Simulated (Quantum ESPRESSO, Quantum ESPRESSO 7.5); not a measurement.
## 2H-WTe2, 2 layers, AA' stacking: a series in the field along the normal

Wanted: a table for 2H-WTe2, 2 layers, AA' stacking against the field along the normal, and what can be fitted to it.

Main program and level: Quantum ESPRESSO 7.5; plane-wave DFT, PBE, GBRV ultrasoft pseudopotentials (geometry by pw.x at PBE-D3(BJ), GBRV ultrasoft).

### 1. The starting structure

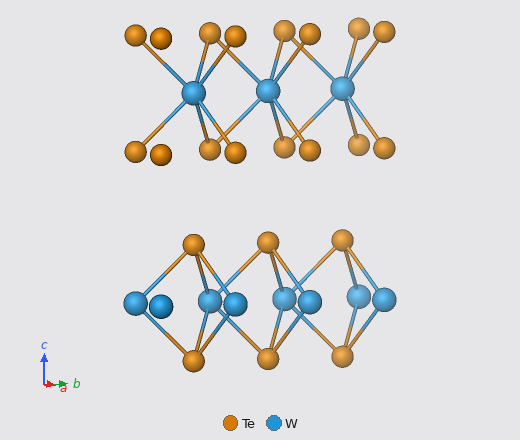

The starting structure, seen from the side, with the c axis up (tellurium orange, tungsten blue). 1×3×1 cells are drawn. Bonds to atoms that aren't drawn are left out. Some periodic images of atoms are drawn too.

The cell holds 6 atoms: 4 Te and 2 W. Its edges and angles: a = 3.550 Å, b = 3.550 Å, c = 28.167 Å, α = 90.0°, β = 90.0°, γ = 120.0°. It derives from WTe2. Vacuum lies along c.

Set-up: Cell and atoms are relaxed without a field with a D3(BJ) correction and then held. Sawtooth field with dipole correction, 17 Å of vacuum in the starting cell, Fermi-Dirac smearing of 0.002 Ry; bands along a path at each field.

Members -0.05, 0.1, -0.1, 0.2, -0.2, 0.3 and -0.3 took the same steps and show in the table alone.

### 2. Variable-cell relaxation of the reference

What the set-up leaves free in this member is relaxed.

Contents of ref.relax.in:

```
&control
  prefix = 'ref.relax'
  outdir = './out'
  pseudo_dir = './pseudo'
  nstep = 80
  forc_conv_thr = 0.0004
  calculation = 'vc-relax'
  etot_conv_thr = 1e-06
/
&system
  ibrav = 0
  nat = 6
  ntyp = 2
  ecutwfc = 50
  ecutrho = 250
  vdw_corr = 'grimme-d3'
  dftd3_version = 4
  occupations = 'smearing'
  smearing = 'fd'
  degauss = 0.004
/
&electrons
  conv_thr = 1e-09
  mixing_beta = 0.4
  electron_maxstep = 120
  mixing_mode = 'plain'
/
&ions
/
&cell
  cell_dofree = '2Dxy'
  press_conv_thr = 0.3
/
ATOMIC_SPECIES
  Te  127.6000  te_pbe_v1.uspp.F.UPF
  W   183.8400  w_pbe_v1.2.uspp.F.UPF
CELL_PARAMETERS angstrom
  3.55000000000000 0.00000000000000 0.00000000000000
  -1.77500000000000 3.07439018343476 0.00000000000000
  0.00000000000000 0.00000000000000 28.16726368753205
ATOMIC_POSITIONS crystal
  Te  0.333333333300 0.666666666700 0.301768751636
  W   0.000000000000 0.000000000000 0.372482610958
  Te  0.333333333300 0.666666666700 0.443196470280
  Te  0.000000000000 0.000000000000 0.556803529720
  W   0.333333333300 0.666666666700 0.627517389042
  Te  0.000000000000 0.000000000000 0.698231248364
K_POINTS automatic
  12 12 1 0 0 0
```

Run with:

```bash
$ OMP_NUM_THREADS=1 mpirun -n 4 pw.x -nk 4 -in ref.relax.in > ref.relax.out
```

Output:

```text
Program PWSCF v.7.5 starts
[citation notice left out]

     Parallel version (MPI & OpenMP), running on       4 processor cores
     Number of MPI processes:                 4
     Threads/MPI process:                     1

     MPI processes distributed on     1 nodes
[...]
Current dimensions of program PWSCF are:
     Max number of different atomic species (ntypx) = 10
     Max number of k-points (npk) =  40000
     Max angular momentum in pseudopotentials (lmaxx) =  4
     Message from routine setup:
     using ibrav=0 with symmetry is DISCOURAGED, use correct ibrav instead

     K-points division:     npool     =       4
     Subspace diagonalization in iterative solution of the eigenvalue problem:
     a serial algorithm will be used

     G-vector sticks info
     --------------------
     sticks:   dense  smooth     PW     G-vecs:    dense   smooth      PW
     Sum         769     613    187               138351    98675   15977

     Using Slab Decomposition

     bravais-lattice index     =            0
     lattice parameter (alat)  =       6.7085  a.u.
     unit-cell volume          =    2074.5724 (a.u.)^3
     number of atoms/cell      =            6
     number of atomic types    =            2
     number of electrons       =        52.00
     number of Kohn-Sham states=           31
     kinetic-energy cutoff     =      50.0000  Ry
     charge density cutoff     =     250.0000  Ry
     scf convergence threshold =      1.0E-09
     mixing beta               =       0.4000
     number of iterations used =            8  plain     mixing
     energy convergence thresh.=      1.0E-06
     force convergence thresh. =      4.0E-04
     press convergence thresh. =      3.0E-01
     Exchange-correlation= SLA  PW   PBE  PBE
                           (   1   4   3   4   0   0   0)
     nstep                     =           80

     celldm(1)=   6.708528  celldm(2)=   0.000000  celldm(3)=   0.000000
     celldm(4)=   0.000000  celldm(5)=   0.000000  celldm(6)=   0.000000

     crystal axes: (cart. coord. in units of alat)
               a(1) = (   1.000000   0.000000   0.000000 )
               a(2) = (  -0.500000   0.866025   0.000000 )
               a(3) = (   0.000000   0.000000   7.934440 )

     reciprocal axes: (cart. coord. in units 2 pi/alat)
               b(1) = (  1.000000  0.577350 -0.000000 )
               b(2) = (  0.000000  1.154701  0.000000 )
               b(3) = (  0.000000 -0.000000  0.126033 )

     PseudoPot. # 1 for Te read from file:
     ./pseudo/te_pbe_v1.uspp.F.UPF
     Pseudo is Ultrasoft + core correction, Zval =  6.0
     Generated by new atomic code, or converted to UPF format
     Using radial grid of  891 points,  5 beta functions with:
                l(1) =   0
                l(2) =   0
                l(3) =   1
                l(4) =   1
                l(5) =   2
     Q(r) pseudized with  6 coefficients,  rinner =    1.800   1.800   1.800
                                                       1.800   1.800

     PseudoPot. # 2 for W  read from file:
     ./pseudo/w_pbe_v1.2.uspp.F.UPF
     Pseudo is Ultrasoft + core correction, Zval = 14.0
     Generated by new atomic code, or converted to UPF format
     Using radial grid of  923 points,  8 beta functions with:
                l(1) =   0
                l(2) =   0
                l(3) =   0
                l(4) =   1
                l(5) =   1
                l(6) =   2
                l(7) =   2
                l(8) =   3
     Q(r) pseudized with  6 coefficients,  rinner =    1.350   1.350   1.350
                                                       1.350   1.350   1.350
                                                       1.350

     atomic species   valence    mass     pseudopotential
     Te                6.00   127.60000     Te( 1.00)
     W                14.00   183.84000     W ( 1.00)

     12 Sym. Ops., with inversion, found ( 6 have fractional translation)

   Cartesian axes

     site n.     atom                  positions (alat units)
         1        Te     tau(   1) = (  -0.0000000   0.5773503   2.3943662  )
         2        W      tau(   2) = (   0.0000000   0.0000000   2.9554411  )
         3        Te     tau(   3) = (  -0.0000000   0.5773503   3.5165160  )
         4        Te     tau(   4) = (   0.0000000   0.0000000   4.4179245  )
         5        W      tau(   5) = (  -0.0000000   0.5773503   4.9789994  )
         6        Te     tau(   6) = (   0.0000000   0.0000000   5.5400743  )

     --------------------------------------------
     DFT-D3 Dispersion Correction (3-body terms):
     --------------------------------------------
       Reference C6 values for interpolation:

         atom   Coordination number   C6
         Te         0.000           851.07
         Te         0.981           850.20
         Te         1.964           837.16
         W          0.000          1628.72
         W          1.929          1086.81
         W         10.915           796.19

       Values used:

         atom   Coordination number  R0_AB[au]  C6      C8
         Te         4.231            3.676    837.16  84978.05
         W          6.950            3.766    796.19 128250.55
         Te         4.551            3.676    837.16  84978.05
         Te         4.551            3.676    837.16  84978.05
         W          6.950            3.766    796.19 128250.55
         Te         4.231            3.676    837.16  84978.05

         Molecular C6 ( Ry / a.u.^6 ) =     29633.25

     number of k points=    19  Fermi-Dirac smearing, width (Ry)=  0.0040
                       cart. coord. in units 2pi/alat
        k(    1) = (   0.0000000   0.0000000   0.0000000), wk =   0.0138889
        k(    2) = (   0.0000000   0.0962250   0.0000000), wk =   0.0833333
        k(    3) = (   0.0000000   0.1924501   0.0000000), wk =   0.0833333
        k(    4) = (   0.0000000   0.2886751   0.0000000), wk =   0.0833333
        k(    5) = (   0.0000000   0.3849002   0.0000000), wk =   0.0833333
        k(    6) = (   0.0000000   0.4811252   0.0000000), wk =   0.0833333
        k(    7) = (   0.0000000  -0.5773503   0.0000000), wk =   0.0416667
        k(    8) = (   0.0833333   0.1443376   0.0000000), wk =   0.0833333
        k(    9) = (   0.0833333   0.2405626   0.0000000), wk =   0.1666667
        k(   10) = (   0.0833333   0.3367877   0.0000000), wk =   0.1666667
[...]
k(   19) = (   0.3333333   0.5773503   0.0000000), wk =   0.0277778

     Dense  grid:   138351 G-vectors     FFT dimensions: (  36,  36, 270)

[...]
one-electron contribution =   -2353.99111260 Ry
     hartree contribution      =    1182.56281707 Ry
     xc contribution           =    -140.21606248 Ry
     ewald contribution        =     887.36151053 Ry
     DFT-D3 Dispersion         =      -0.18968034 Ry

     convergence has been achieved in  13 iterations

     negative rho (up, down):  1.375E-01 0.000E+00

     Forces acting on atoms (cartesian axes, Ry/au):

     atom    1 type  1   force =     0.00000000    0.00000000    0.03626314
     atom    2 type  2   force =     0.00000000   -0.00000000    0.00118710
     atom    3 type  1   force =     0.00000000    0.00000000   -0.03458051
     atom    4 type  1   force =     0.00000000    0.00000000    0.03458051
     atom    5 type  2   force =    -0.00000000   -0.00000000   -0.00118710
     atom    6 type  1   force =    -0.00000000   -0.00000000   -0.03626314

     Total force =     0.070884     Total SCF correction =     0.000153

     Computing stress (Cartesian axis) and pressure

     negative rho (up, down):  1.375E-01 0.000E+00
          total   stress  (Ry/bohr**3)                   (kbar)     P=      -21.29
  -0.00007908   0.00000000   0.00000000          -11.63        0.00        0.00
   0.00000000  -0.00007908   0.00000000            0.00      -11.63        0.00
   0.00000000   0.00000000  -0.00027600            0.00        0.00      -40.60

     Energy error            =      1.9E-02 Ry
     Gradient error          =      3.6E-02 Ry/Bohr
     Cell gradient error     =      1.2E+01 kbar

     number of scf cycles    =   3
     number of bfgs steps    =   2

     enthalpy           old  =    -424.4531877969 Ry
     enthalpy           new  =    -424.4725304603 Ry

     CASE: enthalpy          _new < enthalpy          _old

     new trust radius        =       0.1227390620 bohr
     new conv_thr            =       0.0000000009 Ry

     new unit-cell volume =   1994.41144 a.u.^3 (   295.54128 Ang^3 )
     density =      4.93361 g/cm^3

CELL_PARAMETERS (angstrom)
   3.480738780   0.000000000   0.000000000
  -1.740369390   3.014408208   0.000000000
   0.000000000   0.000000000  28.167263688

ATOMIC_POSITIONS (crystal)
Te               0.3333333333        0.6666666667        0.3071754605
W               -0.0000000000       -0.0000000000        0.3724961361
Te               0.3333333333        0.6666666667        0.4379839864
Te               0.0000000000        0.0000000000        0.5620160136
W                0.3333333333        0.6666666667        0.6275038639
Te              -0.0000000000       -0.0000000000        0.6928245395

[...]
NEW-OLD atomic charge density approx. for the potential
     New effective cutoffs (rho, wfc):  259.84   51.99

     negative rho (up, down):  1.380E-01 0.000E+00

     total cpu time spent up to now is      254.3 secs

     per-process dynamical memory:   159.2 Mb

[...]
!    total energy              =    -424.48081124 Ry
[...]
Total force =     0.007819     Total SCF correction =     0.000015
[...]
number of bfgs steps    =   3
[...]
new trust radius        =       0.0194834611 bohr
[...]
!    total energy              =    -424.48128861 Ry
[...]
Total force =     0.006644     Total SCF correction =     0.000008
[...]
number of bfgs steps    =   4
[...]
new trust radius        =       0.0147187592 bohr
[...]
!    total energy              =    -424.48153289 Ry
[...]
Total force =     0.008125     Total SCF correction =     0.000025
[...]
number of bfgs steps    =   5
[...]
new trust radius        =       0.0161906351 bohr
[...]
!    total energy              =    -424.48316369 Ry
[...]
Total force =     0.006073     Total SCF correction =     0.000022
[...]
number of bfgs steps    =  17
[...]
new trust radius        =       0.0822898123 bohr
[...]
iteration # 13     ecut=    50.00 Ry     beta= 0.40
[...]
negative rho (up, down):  1.346E-01 0.000E+00

[...]
End of self-consistent calculation

          k = 0.0000 0.0000 0.0000 ( 12341 PWs)   bands (ev):

   -71.1598 -71.1598 -35.3817 -35.3816 -35.3171 -35.3171 -35.3171 -35.3171
   -10.4413 -10.2497  -9.3347  -9.0339  -3.3276  -2.5765   0.0682   1.0381
     1.0381   1.0477   1.0477   1.3741   1.9468   1.9468   1.9768   1.9768
     2.0909   2.9019   5.8600   5.8600   5.9546   5.9546   6.1149

          k = 0.0000 0.0970 0.0000 ( 12445 PWs)   bands (ev):

   -71.1596 -71.1596 -35.3803 -35.3803 -35.3244 -35.3244 -35.3189 -35.3189
   -10.3384 -10.1468  -9.2630  -8.9679  -3.2101  -2.4598   0.0102   0.7539
     0.7729   1.1202   1.1341   1.1344   1.7913   1.8262   1.8805   1.9833
     2.1240   2.8250   5.5427   5.5843   5.6349   5.6820   5.8042

          k = 0.0000 0.1939 0.0000 ( 12449 PWs)   bands (ev):

   -71.1589 -71.1589 -35.3764 -35.3764 -35.3442 -35.3442 -35.3237 -35.3236
   -10.0382  -9.8475  -9.0545  -8.7771  -2.8753  -2.1320  -0.1823   0.0203
     0.0673   0.5848   1.3452   1.3750   1.4260   1.4692   1.5794   1.8764
     2.0847   2.4569   4.7644   4.9535   5.1611   5.3379   5.3805

          k = 0.0000 0.2909 0.0000 ( 12423 PWs)   bands (ev):

   -71.1580 -71.1580 -35.3712 -35.3712 -35.3710 -35.3709 -35.3302 -35.3301
    -9.5701  -9.3841  -8.7326  -8.4869  -2.3984  -1.7073  -0.9636  -0.8319
    -0.5698  -0.1931   1.0006   1.0564   1.1263   1.5699   1.6712   1.7255
     1.8621   1.9632   4.2890   4.6151   4.9485   5.1565   5.1590

          k = 0.0000 0.3879 0.0000 ( 12375 PWs)   bands (ev):

   -71.1571 -71.1571 -35.3976 -35.3976 -35.3660 -35.3660 -35.3366 -35.3366
    -8.9974  -8.8265  -8.3489  -8.1527  -2.2598  -2.0139  -1.6988  -1.2432
    -1.1318  -0.8546   0.6457   0.7087   0.8448   1.2449   1.5860   1.7281
     1.9790   2.0815   4.3142   4.6079   4.6894   4.8375   5.4575

          k = 0.0000 0.4849 0.0000 ( 12357 PWs)   bands (ev):

   -71.1564 -71.1564 -35.4170 -35.4170 -35.3622 -35.3622 -35.3413 -35.3413
    -8.4549  -8.3192  -8.0036  -7.8761  -2.9980  -2.8115  -1.9758  -1.8383
    -1.1671  -0.7000   0.4142   0.4815   0.7785   1.0294   1.6088   1.7640
     2.1739   2.3337   4.5915   4.6292   4.6982   4.7734   5.7616

[...]
the Fermi energy is     3.3847 ev

!    total energy              =    -424.48328428 Ry
     estimated scf accuracy    <          5.0E-12 Ry
     smearing contrib. (-TS)   =      -0.00000096 Ry
     internal energy E=F+TS    =    -424.48328332 Ry

     The total energy is F=E-TS. E is the sum of the following terms:
     one-electron contribution =   -2486.15120072 Ry
     hartree contribution      =    1248.42766426 Ry
     xc contribution           =    -140.41527270 Ry
     ewald contribution        =     953.84948102 Ry
     DFT-D3 Dispersion         =      -0.19395518 Ry

     convergence has been achieved in  13 iterations

     negative rho (up, down):  1.346E-01 0.000E+00

     Forces acting on atoms (cartesian axes, Ry/au):

     atom    1 type  1   force =    -0.00000000    0.00000000   -0.00285909
     atom    2 type  2   force =     0.00000000    0.00000000    0.00117863
     atom    3 type  1   force =    -0.00000000   -0.00000000    0.00147634
     atom    4 type  1   force =     0.00000000    0.00000000   -0.00147634
     atom    5 type  2   force =    -0.00000000   -0.00000000   -0.00117863
     atom    6 type  1   force =     0.00000000   -0.00000000    0.00285909

     Total force =     0.004846     Total SCF correction =     0.000009

     Computing stress (Cartesian axis) and pressure

     negative rho (up, down):  1.346E-01 0.000E+00
          total   stress  (Ry/bohr**3)                   (
```

The job ended after 28 min (4 MPI ranks of Arm Neoverse V1, shared host; peak memory 1.6 GiB).

Relaxation path (22 of 24):

```tsv
step	energy less that of the first step (eV)	largest force (eV/Å)	volume (Å³)
1	0.0000	2.0208	307.42
2	-0.3604	1.5397	303.67
3	-0.6236	0.9324	299.93
4	-0.7363	0.1138	295.54
5	-0.7428	0.1053	296.83
6	-0.7461	0.1310	297.81
8	-0.7535	0.0909	300.50
9	-0.7552	0.0375	302.10
10	-0.7554	0.0428	302.19
11	-0.7556	0.0473	302.23
12	-0.7561	0.0521	302.28
13	-0.7568	0.0571	302.33
14	-0.7578	0.0625	302.38
15	-0.7594	0.0679	302.45
16	-0.7618	0.0726	302.52
17	-0.7648	0.0744	302.61
19	-0.7699	0.0735	302.69
20	-0.7702	0.0554	302.61
21	-0.7705	0.0111	302.40
22	-0.7705	0.0019	302.35
23	-0.7705	0.0003	302.35
24	-0.7685	0.0003	302.35
```

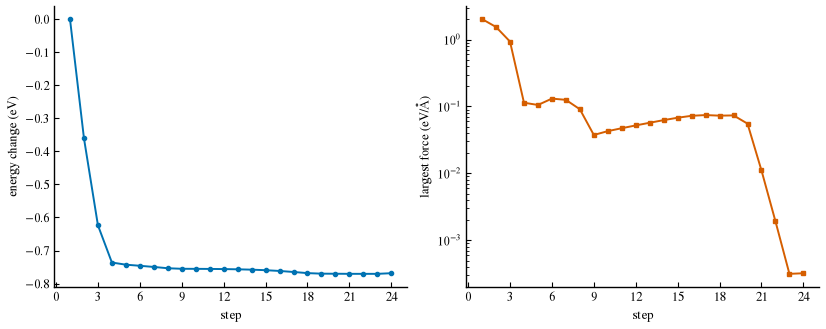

Energy and largest force along the relaxation.

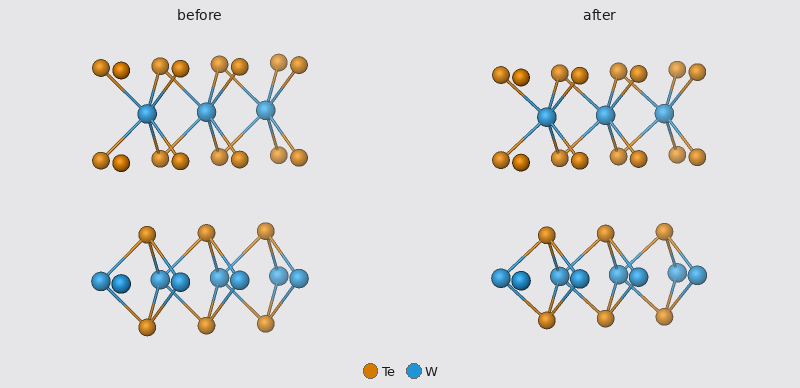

The structure before and after the relaxation, drawn at the same scale. Bonds to atoms that aren't drawn are left out.

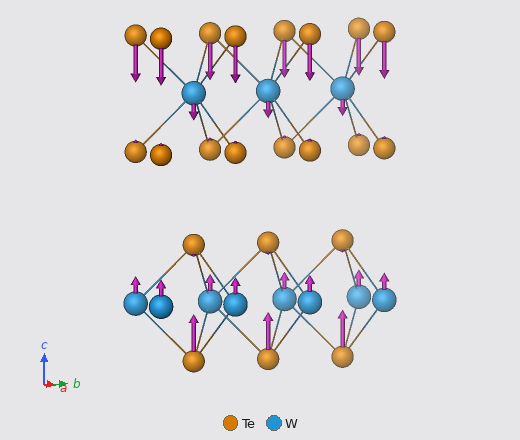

Displacements in the relaxation, exaggerated, measured against the changing cell; the longest in the cell stands for 0.30 Å. Bonds to atoms that aren't drawn are left out. 1×3×1 cells are drawn. Some periodic images of atoms are drawn too.

```tsv
cell as run	before	after	change
a (Å)	3.550	3.521	-0.8 %
b (Å)	3.550	3.521	-0.8 %
```

The atoms that moved most (Å, along periodic axes as changes of fractional coordinates times the final cell, across vacuum about the mean position):

```tsv
atom	dx	dy	dz	length
Te6	0.000	0.000	-0.302	0.302
Te1	0.000	0.000	0.302	0.302
W2	0.000	0.000	0.138	0.138
W5	0.000	0.000	-0.138	0.138
Te3	0.000	0.000	-0.024	0.024
Te4	0.000	0.000	0.024	0.024
```

 The last row is no step: it is a fresh SCF in the final cell with a new plane-wave basis, +2 meV from the row before.

Read from the output:

* free energy: -5775.3879 eV
* Fermi energy: 3.393 eV

(Continued in part 2 of 4.)

[Logs are printed without paths, hosts, clocks, repeated set-up lines and the standing remarks that a program may print on its own settings, such as how far it seeks lower states.]

[Hosts, paths, dates, database ids (printed as entryN), source tags and the programs' standing remarks are cut or masked in the printed files.]

[Maps of the electrostatic potential energy from the unnamed code leave out the sawtooth potential of an applied field or a dipole correction, so their vacuum need not be flat; planar profiles and work functions include it.]
